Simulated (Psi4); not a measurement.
**Run report: NaNHSBrO, interaction calculation (part 1 of 2)**

NaNHSBrO, computed with SAPT0/cc-pVDZ, RHF (Psi4 1.11).

The geometry comes from this level: GFN2-xTB.

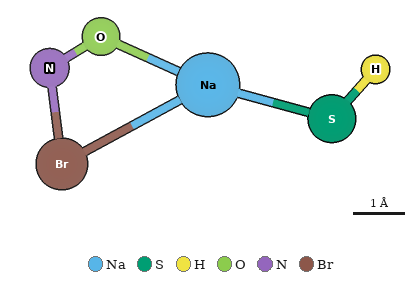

Fig. 1: The structure as given in the input (ball-and-stick view, seen at a tilt). Sticks mark near contacts.

## Input file (run.py)
```python
import psi4

psi4.set_memory('1600 MB')
psi4.set_num_threads(1)
psi4.core.set_output_file('brhnnaos.out', False)

m = psi4.geometry("""
0 1
Na    -0.112070    -0.139300    -0.198630
S     -1.658560     0.185610    -2.259800
H     -1.779300    -0.859530    -3.053010
--
0 1
O      1.368640    -0.776700     1.545650
N      1.725530    -0.043970     2.434680
Br     0.961640     1.749770     2.316520
symmetry c1
no_reorient
no_com
""")

options = {'basis': 'cc-pVDZ', 'reference': 'rhf', 'scf_type': 'df', 'freeze_core': 'true', 'df_basis_scf': 'def2-universal-jkfit'}
psi4.set_options(options)

E, wfn = psi4.energy("sapt0", molecule=m, return_wfn=True)
print(f'total energy {E:.8f} hartree = {E * 27.211386:.5f} eV')
```

Hardware: 1 thread of Intel Xeon @ 2.60GHz (Ice Lake), 24 GiB of memory available, shared host.

Run as:
```bash
python run.py
```

## What the program printed
```
=> Loading Basis Set <=

    Name: CC-PVDZ
    Role: ORBITAL
    Keyword: BASIS

   => Loading Basis Set <=

    Name: CC-PVDZ
    Role: ORBITAL
    Keyword: BASIS

  //>>>>>>>>>>>>>>>>>>>>>>>>>>>>>>>>>>>//
  //              Dimer HF             //
  //<<<<<<<<<<<<<<<<<<<<<<<<<<<<<<<<<<<//

   => Loading Basis Set <=

    Name: CC-PVDZ
    Role: ORBITAL
    Keyword: BASIS

         ---------------------------------------------------------
                                   SCF
                              RHF Reference
                        1 Threads,   1525 MiB Core
         ---------------------------------------------------------

  ==> Geometry <==

    Molecular point group: c1
    Full point group: C1

    Geometry (in Angstrom), charge = 0, multiplicity = 1:

       Center              X                  Y                   Z               Mass
    ------------   -----------------  -----------------  -----------------  -----------------
         NA          -0.112070000000    -0.139300000000    -0.198630000000    22.989769282000
         S           -1.658560000000     0.185610000000    -2.259800000000    31.972071174400
         H           -1.779300000000    -0.859530000000    -3.053010000000     1.007825032230
         O            1.368640000000    -0.776700000000     1.545650000000    15.994914619570
         N            1.725530000000    -0.043970000000     2.434680000000    14.003074004430
         BR           0.961640000000     1.749770000000     2.316520000000    78.918337600000

  Running in c1 symmetry.

  Rotational constants: A =      0.11038  B =      0.01598  C =      0.01396 [cm^-1]
  Rotational constants: A =   3309.07338  B =    478.92840  C =    418.38371 [MHz]
  Nuclear repulsion =  365.896307949476181

  Charge       = 0
  Multiplicity = 1
  Electrons    = 78
  Nalpha       = 39
  Nbeta        = 39

  ==> Algorithm <==

  SCF Algorithm Type is DF.
  DIIS enabled.
  MOM disabled.
  Fractional occupation disabled.
  Guess Type is SAD.
  Energy threshold   = 1.00e-08
  Density threshold  = 1.00e-08
  Integral threshold = 1.00e-12

  ==> Primary Basis <==

  Basis Set: CC-PVDZ
    Blend: CC-PVDZ
    Number of shells: 42
    Number of basis functions: 96
    Number of Cartesian functions: 102
    Spherical Harmonics?: true
    Max angular momentum: 2

   => Loading Basis Set <=

    Name: DEF2-UNIVERSAL-JKFIT
    Role: JKFIT
    Keyword: DF_BASIS_SCF

  ==> Integral Setup <==

  DFHelper Memory: AOs need 0.047 GiB; user supplied 1.118 GiB.
  SCF_SUBTYPE=INCORE selected. In-core MEM_DF algorithm will be used.
  Using in-core AOs.

  ==> MemDFJK: Density-Fitted J/K Matrices <==

    J tasked:                   Yes
    K tasked:                   Yes
    wK tasked:                   No
    Memory [MiB]:              1144
    Algorithm:                 Core
    Schwarz Cutoff:           1E-12
    Mask sparsity (%):      11.3064
    Fitting Condition:        1E-10

   => Auxiliary Basis Set <=

  Basis Set: DEF2-UNIVERSAL-JKFIT
    Blend: DEF2-UNIVERSAL-JKFIT
    Number of shells: 188
    Number of basis functions: 678
    Number of Cartesian functions: 869
    Spherical Harmonics?: true
    Max angular momentum: 5

  Minimum eigenvalue in the overlap matrix is 8.3521396660E-03.
  Reciprocal condition number of the overlap matrix is 2.1654577063E-03.
    Using symmetric orthogonalization.

  ==> Pre-Iterations <==

  SCF Guess: Superposition of Atomic Densities via on-the-fly atomic UHF (no occupation information).

   -------------------------
    Irrep   Nso     Nmo
   -------------------------
     A         96      96
   -------------------------
    Total      96      96
   -------------------------

  ==> Iterations <==

                           Total Energy        Delta E     RMS |[F,P]|

   @DF-RHF iter SAD: -3258.81206045773206   -3.25881e+03   0.00000e+00
   @DF-RHF iter   1: -3261.33495800499395   -2.52290e+00   7.66766e-03 DIIS/ADIIS
   @DF-RHF iter   2: -3261.45745895149912   -1.22501e-01   5.66210e-03 DIIS/ADIIS
   @DF-RHF iter   3: -3261.59020251918309   -1.32744e-01   9.66323e-04 DIIS/ADIIS
   @DF-RHF iter   4: -3261.59558162078383   -5.37910e-03   3.22600e-04 DIIS/ADIIS
   @DF-RHF iter   5: -3261.59694320457629   -1.36158e-03   1.80885e-04 DIIS/ADIIS
   @DF-RHF iter   6: -3261.59742756509149   -4.84361e-04   8.84780e-05 DIIS
   @DF-RHF iter   7: -3261.59763978755745   -2.12222e-04   3.52258e-05 DIIS
   @DF-RHF iter   8: -3261.59766371806791   -2.39305e-05   1.00539e-05 DIIS
   @DF-RHF iter   9: -3261.59766501393506   -1.29587e-06   2.87501e-06 DIIS
   @DF-RHF iter  10: -3261.59766512836723   -1.14432e-07   1.03676e-06 DIIS
   @DF-RHF iter  11: -3261.59766514505054   -1.66833e-08   3.65016e-07 DIIS
   @DF-RHF iter  12: -3261.59766514735293   -2.30239e-09   9.11423e-08 DIIS
   @DF-RHF iter  13: -3261.59766514750936   -1.56433e-10   2.83259e-08 DIIS
   @DF-RHF iter  14: -3261.59766514752482   -1.54614e-11   7.12306e-09 DIIS
  Energy and wave function converged.

  ==> Post-Iterations <==

    Orbital Energies [Eh]
    ---------------------

    Doubly Occupied:

       1A   -490.168763     2A    -91.828696     3A    -65.304721
       4A    -58.661787     5A    -58.660012     6A    -58.659883
       7A    -40.483987     8A    -20.779053     9A    -15.884465
      10A     -9.952780    11A     -8.830208    12A     -7.566572
      13A     -7.556158    14A     -7.555743    15A     -6.513119
      16A     -6.510375    17A     -6.509846    18A     -3.303810
      19A     -3.298911    20A     -3.298380    21A     -3.286435
      22A     -3.286412    23A     -2.805184    24A     -1.659278
      25A     -1.528040    26A     -1.527790    27A     -1.526456
      28A     -1.158521    29A     -1.000110    30A     -0.821841
      31A     -0.793098    32A     -0.783036    33A     -0.726810
      34A     -0.509298    35A     -0.502595    36A     -0.494003
      37A     -0.429573    38A     -0.276655    39A     -0.264647

    Virtual:

      40A     -0.028445    41A      0.003740    42A      0.029330
      43A      0.047370    44A      0.048770    45A      0.076899
      46A      0.154821    47A      0.159707    48A      0.166407
      49A      0.244308    50A      0.255104    51A      0.281089
      52A      0.294513    53A      0.309353    54A      0.318589
      55A      0.403453    56A      0.495320    57A      0.616364
      58A      0.637363    59A      0.649080    60A      0.661947
      61A      0.679231    62A      0.690045    63A      0.729007
      64A      0.730954    65A      0.847510    66A      0.851309
      67A      0.857822    68A      0.885089    69A      0.906681
      70A      0.909464    71A      0.938121    72A      0.938611
      73A      0.971519    74A      0.994416    75A      1.012661
      76A      1.065047    77A      1.211725    78A      1.247501
      79A      1.252438    80A      1.330026    81A      1.377752
      82A      1.461247    83A      1.812084    84A      1.815526
      85A      1.839581    86A      1.864149    87A      1.899046
      88A      2.016171    89A      2.268608    90A      2.486826
      91A      2.657467    92A      2.831522    93A      2.838669
      94A      3.338603    95A      3.359516    96A      3.801342

    Final Occupation by Irrep:
              A
    DOCC [    39 ]
    NA   [    39 ]
    NB   [    39 ]

  @DF-RHF Final Energy: -3261.59766514752482

   => Energetics <=

    Nuclear Repulsion Energy =            365.8963079494761814
    One-Electron Energy =               -5265.5738520240465732
    Two-Electron Energy =                1638.0798789270456837
    Total Energy =                      -3261.5976651475248218

Computation Completed

Properties will be evaluated at   0.000000,   0.000000,   0.000000 [a0]

Properties computed using the SCF density matrix

 Multipole Moments:

 ------------------------------------------------------------------------------------
     Multipole            Electronic (a.u.)      Nuclear  (a.u.)        Total (a.u.)
 ------------------------------------------------------------------------------------

 L = 1.  Multiply by 2.5417464519 to convert [e a0] to [Debye]
 Dipole X            :        -48.8923511           51.2799861            2.3876349
 Dipole Y            :       -104.7175423          104.4990013           -0.2185411
 Dipole Z            :       -127.2487392          130.5638614            3.3151222
 Magnitude           :                                                    4.0912829

 ------------------------------------------------------------------------------------

	total time  =          4 seconds =       0.07 minutes

  //>>>>>>>>>>>>>>>>>>>>>>>>>>>>>>>>>>>//
  //            Monomer A HF           //
  //<<<<<<<<<<<<<<<<<<<<<<<<<<<<<<<<<<<//

  ==> Geometry <==

    Molecular point group: c1
    Full point group: C1

    Geometry (in Angstrom), charge = 0, multiplicity = 1:

       Center              X                  Y                   Z               Mass
    ------------   -----------------  -----------------  -----------------  -----------------
         NA          -0.112070000000    -0.139300000000    -0.198630000000    22.989769282000
         S           -1.658560000000     0.185610000000    -2.259800000000    31.972071174400
         H           -1.779300000000    -0.859530000000    -3.053010000000     1.007825032230
      Gh(O)           1.368640000000    -0.776700000000     1.545650000000    15.994914619570
      Gh(N)           1.725530000000    -0.043970000000     2.434680000000    14.003074004430
      Gh(BR)          0.961640000000     1.749770000000     2.316520000000    78.918337600000

  Running in c1 symmetry.

  Rotational constants: A =      0.11038  B =      0.01598  C =      0.01396 [cm^-1]
  Rotational constants: A =   3309.07338  B =    478.92840  C =    418.38371 [MHz]
  Nuclear repulsion =   44.005884294392771

  Charge       = 0
  Multiplicity = 1
  Electrons    = 28
  Nalpha       = 14
  Nbeta        = 14

  ==> Iterations <==

                           Total Energy        Delta E     RMS |[F,P]|

   @DF-RHF iter SAD:  -559.50142520797658   -5.59501e+02   0.00000e+00
   @DF-RHF iter   1:  -559.93327972703412   -4.31855e-01   2.97550e-03 DIIS/ADIIS
   @DF-RHF iter   2:  -559.99217728384554   -5.88976e-02   1.22056e-03 DIIS/ADIIS
   @DF-RHF iter   3:  -559.99999646892275   -7.81919e-03   1.63042e-04 DIIS/ADIIS
   @DF-RHF iter   4:  -560.00046139188350   -4.64923e-04   4.13207e-05 DIIS
   @DF-RHF iter   5:  -560.00049956163537   -3.81698e-05   8.91283e-06 DIIS
   @DF-RHF iter   6:  -560.00050159290026   -2.03126e-06   3.40338e-06 DIIS
   @DF-RHF iter   7:  -560.00050210363520   -5.10735e-07   8.82232e-07 DIIS
   @DF-RHF iter   8:  -560.00050213415000   -3.05148e-08   1.58299e-07 DIIS
   @DF-RHF iter   9:  -560.00050213480495   -6.54950e-10   4.43555e-08 DIIS
   @DF-RHF iter  10:  -560.00050213485554   -5.05906e-11   1.01091e-08 DIIS
   @DF-RHF iter  11:  -560.00050213485872   -3.18323e-12   1.76482e-09 DIIS
  Energy and wave function converged.

  ==> Post-Iterations <==

    Final Occupation by Irrep:
              A
    DOCC [    14 ]
    NA   [    14 ]
    NB   [    14 ]

  @DF-RHF Final Energy:  -560.00050213485872

   => Energetics <=

    Nuclear Repulsion Energy =             44.0058842943927715
    One-Electron Energy =                -867.9081659275022957
    Two-Electron Energy =                 263.9017794982507894
    Total Energy =                       -560.0005021348587206

Computation Completed

Properties will be evaluated at   0.000000,   0.000000,   0.000000 [a0]

Properties computed using the SCF density matrix

 Multipole Moments:

 ------------------------------------------------------------------------------------
     Multipole            Electronic (a.u.)      Nuclear  (a.u.)        Total (a.u.)
 ------------------------------------------------------------------------------------
```

Cost: the Psi4 run behind this (6 atoms in its input) took 16 s (wall time) on one thread of Intel Xeon at 2.6 GHz (Ice Lake). The machine was shared, so the time is rough.
